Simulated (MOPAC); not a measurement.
# CH5O2Si (SMILES [CH2][SiH](O)O): a chain of runs

Wanted: a geometry optimisation (doublet CH5O2Si, PM3), then a geometry optimisation (doublet CH5O2Si, PM3), then a calculation of the kind “saddle” (doublet CH5O2Si, PM3), then a transition-state search (doublet CH5O2Si, PM3), then the harmonic vibrations (doublet CH5O2Si, PM3), then a reaction path (doublet CH5O2Si, PM3) of CH5O2Si. 

The calculation is run with MOPAC 23.2.5.

2 further runs of the same task are left out: 1 that didn't finish, 1 set aside as unsound or not needed.

## Step 1: The molecule

The species is CH5O2Si (9 atoms), meant as a doublet with charge 0. SMILES: `[CH2][SiH](O)O`. The shape is that of a GFN2-xTB optimisation. This is one conformer, not always the lowest. The run starts from this shape.

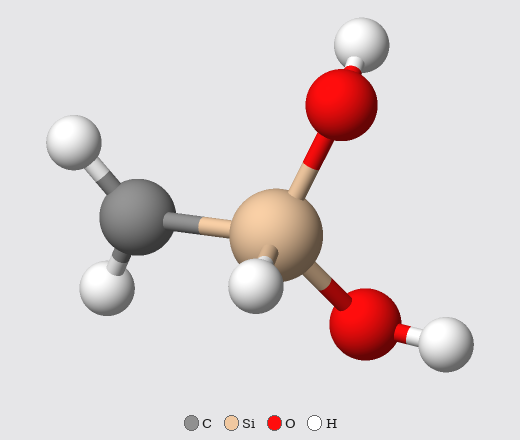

Viewed from a chosen angle; carbon grey, silicon light orange, oxygen red, hydrogen white.

## Step 2: A structure relaxation at PM3 (run 1)

The input, ch5o2si.mop:

```
GNORM=0.2 CHARGE=0 CYCLES=200 PM3 AUX(PRECISION=6) T=10M THREADS=1
CH5O2Si charge 0

C     -0.912650 +1     0.222030 +1    -1.174590 +1
Si     0.214500 +1     0.293380 +1     0.288560 +1
O      1.689390 +1    -0.352060 +1     0.012370 +1
O     -0.619740 +1    -0.499420 +1     1.448120 +1
H     -1.980950 +1     0.213100 +1    -1.071230 +1
H     -0.555430 +1     0.368830 +1    -2.178290 +1
H      0.611440 +1     1.626700 +1     0.732350 +1
H      1.784690 +1    -1.223830 +1    -0.362330 +1
H     -0.231260 +1    -0.648730 +1     2.305040 +1
```

Launch:

```bash
$ mopac ch5o2si.mop
```

ch5o2si.out:

```text
MOPAC v23.2.5
PM3 CALCULATION RESULTS
[...]
 *  GNORM      - EXIT WHEN GRADIENT NORM DROPS BELOW 0.200
[...]
           Empirical Formula: C H5 O2 Si  =     9 atoms
      MOLECULAR POINT GROUP   :   C1
[...]
 CYCLE:     1 TIME:   0.004 TIME LEFT: 10.00M  GRAD.:   105.028 HEAT: -121.7440
[...]
 CYCLE:    39 TIME:   0.004 TIME LEFT: 10.00M  GRAD.:     0.164 HEAT: -127.7697
[...]
     SCF FIELD WAS ACHIEVED
[...]
          FINAL HEAT OF FORMATION =       -127.76974 KCAL/MOL =    -534.58861 KJ/MOL
          COSMO AREA              =        109.64 SQUARE ANGSTROMS
          COSMO VOLUME            =         96.08 CUBIC ANGSTROMS
          GRADIENT NORM           =          0.16426          =       0.05475 PER ATOM
          IONIZATION POTENTIAL    =          9.430872 EV
          ALPHA SOMO LUMO (EV)    =         -9.431  0.895
          BETA  SOMO LUMO (EV)    =        -10.222  0.816
          NO. OF ALPHA ELECTRONS  =         13
          NO. OF BETA  ELECTRONS  =         12
          MOLECULAR WEIGHT        =         77.1348         POINT GROUP:  C1
[...]
                             CARTESIAN COORDINATES
   1    C       -0.891338923     0.297144317    -1.179298289
   2   Si        0.187423199     0.305866116     0.270968693
   3    O        1.709513376    -0.388375543    -0.007384366
   4    O       -0.564072084    -0.609640454     1.488322349
   5    H       -1.968893657     0.250991882    -1.108690668
   6    H       -0.511986658     0.346074065    -2.190250146
   7    H        0.441013452     1.745883697     0.660628005
   8    H        1.705136757    -1.292744112    -0.280214426
   9    H       -0.269384411    -0.455516050     2.371711778
           Empirical Formula: C H5 O2 Si  =     9 atoms
      MOLECULAR POINT GROUP   :   C1
[...]
              NET ATOMIC CHARGES AND DIPOLE CONTRIBUTIONS
  ATOM NO.   TYPE          CHARGE      No. of ELECS.   s-Pop       p-Pop
    1          C          -0.338871        4.3389     1.26283     3.07604
    2         Si           0.884951        3.1150     0.91792     2.19713
    3          O          -0.487177        6.4872     1.76344     4.72374
    4          O          -0.491650        6.4916     1.76304     4.72861
    5          H           0.074606        0.9254     0.92539
    6          H           0.070970        0.9290     0.92903
    7          H          -0.104824        1.1048     1.10482
    8          H           0.195727        0.8043     0.80427
    9          H           0.196268        0.8037     0.80373
 DIPOLE           X         Y         Z       TOTAL
 POINT-CHG.    -0.174     0.849     0.070     0.869
 HYBRID        -0.141    -0.560    -0.023     0.578
 SUM           -0.315     0.289     0.046     0.430
[...]
                    (S**2)  =    0.782384
[...]
 * JOB ENDED NORMALLY *
[...]
```

It took 0.12 s on 1 thread of Arm Neoverse N1, shared host.

The path in brief:

```csv
step,energy from the first frame kept (eV),largest force (eV/Å)
0,0.0000,2.6332
2,-0.0690,2.5402
4,-0.1243,1.6532
6,-0.2000,1.0743
8,-0.2286,0.2357
10,-0.2418,0.2538
12,-0.2491,0.1113
14,-0.2552,0.1525
16,-0.2575,0.0670
18,-0.2587,0.0628
20,-0.2597,0.0381
22,-0.2604,0.0206
24,-0.2605,0.0171
26,-0.2606,0.0251
28,-0.2608,0.0316
30,-0.2612,0.0187
32,-0.2613,0.0078
34,-0.2613,0.0068
36,-0.2613,0.0051
38,-0.2613,0.0041
```

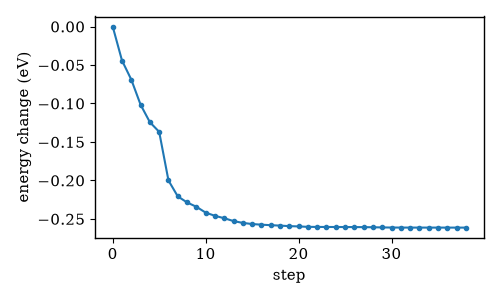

Energy along the run.

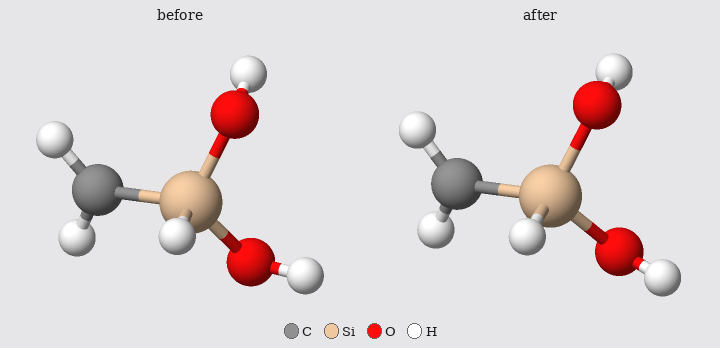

Before and after, at one scale.

After the run. Bond lengths: C1–Si2 1.808 Å, Si2–O3 1.696 Å, Si2–O4 1.698 Å, C1–H5 1.081 Å, C1–H6 1.081 Å, Si2–H7 1.513 Å, O3–H8 0.945 Å, O4–H9 0.944 Å. Some angles: C1–Si2–O3 113.7°, C1–Si2–O4 108.0°, O3–Si2–O4 107.1°, C1–Si2–H7 108.1°, O3–Si2–H7 106.3°, O4–Si2–H7 113.7°, Si2–C1–H5 122.9°, Si2–C1–H6 122.7°, Si2–O3–H8 115.8°, Si2–O4–H9 116.4°.

## Step 3: Base: a geometry optimisation at PM3 (run 2)

The input, input.mop:

```
PM3 CYCLES=200 UHF DOUBLET GNORM=0.2 THREADS=1 AUX(PRECISION=6)
PM3 optimise

C -0.912650 1 0.222030 1 -1.174590 1
Si 0.214500 1 0.293380 1 0.288560 1
O 1.689390 1 -0.352060 1 0.012370 1
O -0.619740 1 -0.499420 1 1.448120 1
H -1.980950 1 0.213100 1 -1.071230 1
H -0.555430 1 0.368830 1 -2.178290 1
H 2.520846 1 0.273216 1 0.196739 1
H 1.784690 1 -1.223830 1 -0.362330 1
H -0.231260 1 -0.648730 1 2.305040 1
```

Launch:

```bash
$ mopac input.mop
```

input.out:

```text
MOPAC v23.2.5
PM3 CALCULATION RESULTS
[...]
 *  GNORM      - EXIT WHEN GRADIENT NORM DROPS BELOW 0.200
[...]
           Empirical Formula: C H5 O2 Si  =     9 atoms
      MOLECULAR POINT GROUP   :   C1
[...]
 CYCLE:     1 TIME:   0.004 TIME LEFT:  2.00D  GRAD.:   198.556 HEAT: -72.48334
[...]
 CYCLE:    57 TIME:   0.000 TIME LEFT:  2.00D  GRAD.:     0.153 HEAT: -95.21813
[...]
     SCF FIELD WAS ACHIEVED
[...]
          FINAL HEAT OF FORMATION =        -95.21813 KCAL/MOL =    -398.39264 KJ/MOL
          COSMO AREA              =        111.36 SQUARE ANGSTROMS
          COSMO VOLUME            =         99.15 CUBIC ANGSTROMS
          GRADIENT NORM           =          0.15313          =       0.05104 PER ATOM
          IONIZATION POTENTIAL    =          7.027315 EV
          ALPHA SOMO LUMO (EV)    =         -7.027 -0.146
          BETA  SOMO LUMO (EV)    =         -7.344 -0.350
          NO. OF ALPHA ELECTRONS  =         13
          NO. OF BETA  ELECTRONS  =         12
          MOLECULAR WEIGHT        =         77.1348         POINT GROUP:  C1
[...]
                             CARTESIAN COORDINATES
   1    C       -0.866082955     0.219955886    -1.155014786
   2   Si        0.102881306     0.534115513     0.315939502
   3    O        1.617067913    -0.383031815    -0.072580592
   4    O       -0.397102503    -0.669445039     1.383492124
   5    H       -1.940708094     0.085206167    -1.136751651
   6    H       -0.480031196     0.316289803    -2.162124519
   7    H        2.419228431    -0.028169702     0.319779588
   8    H        1.661121706    -1.346002304    -0.055415610
   9    H       -0.292148530    -0.507548896     2.308289287
           Empirical Formula: C H5 O2 Si  =     9 atoms
      MOLECULAR POINT GROUP   :   C1
[...]
              NET ATOMIC CHARGES AND DIPOLE CONTRIBUTIONS
  ATOM NO.   TYPE          CHARGE      No. of ELECS.   s-Pop       p-Pop
    1          C          -0.390370        4.3904     1.27272     3.11765
    2         Si           0.281075        3.7189     1.52996     2.18896
    3          O          -0.181336        6.1813     1.67607     4.50526
    4          O          -0.498703        6.4987     1.75806     4.74064
    5          H           0.075305        0.9247     0.92470
    6          H           0.069796        0.9302     0.93020
    7          H           0.235365        0.7646     0.76464
    8          H           0.206932        0.7931     0.79307
    9          H           0.201936        0.7981     0.79806
 DIPOLE           X         Y         Z       TOTAL
 POINT-CHG.     4.545     0.521     0.751     4.636
 HYBRID        -1.042    -3.253    -0.383     3.437
 SUM            3.503    -2.732     0.368     4.458
[...]
                    (S**2)  =    0.820999
[...]
 * JOB ENDED NORMALLY *
[...]
```

Wall time 0.16 s (1 thread of Arm Neoverse N1, shared host).

Step by step:

```csv
step,energy from the first frame kept (eV),largest force (eV/Å)
0,0.0000,5.7219
3,-0.7045,2.2897
6,-0.8902,0.5798
9,-0.9177,0.5686
12,-0.9413,0.1248
15,-0.9514,0.1253
18,-0.9564,0.1053
21,-0.9586,0.0940
24,-0.9649,0.2771
27,-0.9740,0.1704
30,-0.9788,0.2709
33,-0.9822,0.1477
36,-0.9842,0.0357
39,-0.9851,0.0946
42,-0.9856,0.0188
45,-0.9856,0.0168
48,-0.9857,0.0469
51,-0.9858,0.0148
54,-0.9859,0.0150
56,-0.9859,0.0040
```

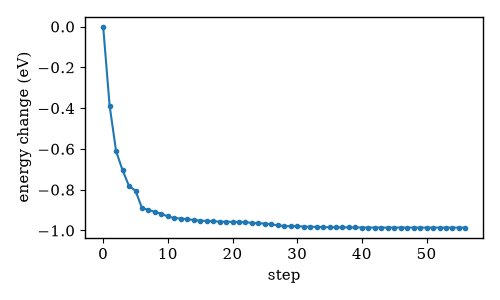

Energy along the run.

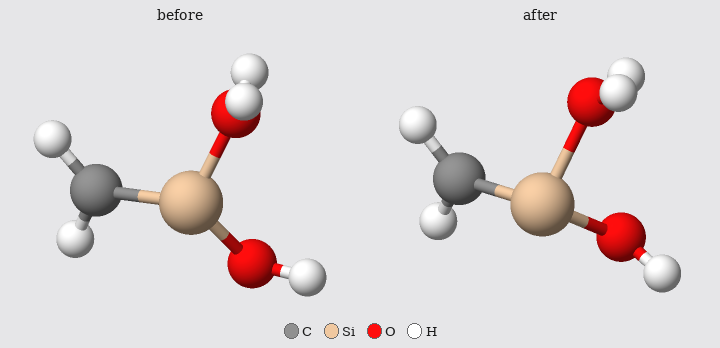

Before and after, at one scale.

After the run. Bond lengths: C1–Si2 1.789 Å, Si2–O3 1.812 Å, Si2–O4 1.685 Å, C1–H5 1.083 Å, C1–H6 1.083 Å, O3–H7 0.961 Å, O3–H8 0.964 Å, O4–H9 0.945 Å. Angles: C1–Si2–O3 100.8°, C1–Si2–O4 103.6°, O3–Si2–O4 91.3°, Si2–C1–H5 123.0°, Si2–C1–H6 123.8°, Si2–O3–H7 115.0°, Si2–O3–H8 122.7°, Si2–O4–H9 117.7°, H5–C1–H6 112.4°, H7–O3–H8 108.9°.

## Step 4: A calculation of the kind “saddle” at PM3 (run 3)

The input, ch5o2si.mop:

```
PM3 SADDLE DOUBLET BAR=0.05 XYZ THREADS=1 AUX(PRECISION=6)
CH5O2Si

C     -0.891339     0.297144    -1.179298
Si     0.187423     0.305866     0.270969
O      1.709513    -0.388376    -0.007384
O     -0.564072    -0.609640     1.488322
H     -1.968894     0.250992    -1.108691
H     -0.511987     0.346074    -2.190250
H      0.441013     1.745884     0.660628
H      1.705137    -1.292744    -0.280214
H     -0.269384    -0.455516     2.371712

C     -0.866083     0.219956    -1.155015
Si     0.102881     0.534116     0.315940
O      1.617068    -0.383032    -0.072581
O     -0.397103    -0.669445     1.383492
H     -1.940708     0.085206    -1.136752
H     -0.480031     0.316290    -2.162125
H      2.419228    -0.028170     0.319780
H      1.661122    -1.346002    -0.055416
H     -0.292149    -0.507549     2.308289
```

Launch:

```bash
$ mopac ch5o2si.mop
```

ch5o2si.out:

```text
MOPAC v23.2.5
PM3 CALCULATION RESULTS
[...]
           Empirical Formula: C H5 O2 Si  =     9 atoms
      MOLECULAR POINT GROUP   :   C1
[...]
 GRADIENT NORM       0.155020
[...]
 GRADIENT NORM       6.589579
[...]
 GRADIENT NORM      45.320234
[...]
     SCF FIELD WAS ACHIEVED
[...]
          FINAL HEAT OF FORMATION =        -65.60598 KCAL/MOL =    -274.49541 KJ/MOL
          COSMO AREA              =        109.94 SQUARE ANGSTROMS
          COSMO VOLUME            =         96.91 CUBIC ANGSTROMS
          GRADIENT NORM           =          8.50991          =       2.83664 PER ATOM
          IONIZATION POTENTIAL    =          7.562284 EV
          ALPHA SOMO LUMO (EV)    =         -8.160 -0.449
          BETA  SOMO LUMO (EV)    =         -7.562  0.491
          NO. OF ALPHA ELECTRONS  =         13
          NO. OF BETA  ELECTRONS  =         12
          MOLECULAR WEIGHT        =         77.1348         POINT GROUP:  C1
[...]
                             CARTESIAN COORDINATES
   1    C       -0.768017792     0.351973131    -1.113637437
   2   Si        0.331197307     0.232900786     0.232013553
   3    O        1.738493026    -0.685092587    -0.278247343
   4    O       -0.408688669    -0.619472354     1.485771128
   5    H       -1.844739274     0.399433525    -1.013103154
   6    H       -0.436716973     0.478420418    -2.138437169
   7    H        2.032757447     0.410566546     0.474394924
   8    H        1.970401859    -1.513689070     0.116845298
   9    H       -0.171749318    -0.392782963     2.369599817
           Empirical Formula: C H5 O2 Si  =     9 atoms
      MOLECULAR POINT GROUP   :   C1
[...]
              NET ATOMIC CHARGES AND DIPOLE CONTRIBUTIONS
  ATOM NO.   TYPE          CHARGE      No. of ELECS.   s-Pop       p-Pop
    1          C          -0.357687        4.3577     1.25692     3.10077
    2         Si           0.629057        3.3709     1.08332     2.28762
    3          O          -0.421668        6.4217     1.78593     4.63574
    4          O          -0.479684        6.4797     1.75808     4.72161
    5          H           0.077021        0.9230     0.92298
    6          H           0.076613        0.9234     0.92339
    7          H           0.093002        0.9070     0.90700
    8          H           0.186415        0.8136     0.81358
    9          H           0.196930        0.8031     0.80307
 DIPOLE           X         Y         Z       TOTAL
 POINT-CHG.     1.407     1.694     1.151     2.485
 HYBRID        -0.495    -1.503     0.152     1.590
 SUM            0.912     0.191     1.303     1.602
[...]
                    (S**2)  =    1.213666
[...]
 * JOB ENDED NORMALLY *
[...]
```

It took 0.65 s on 1 thread of Arm Neoverse N1, shared host.

[end of part 1 of 2]
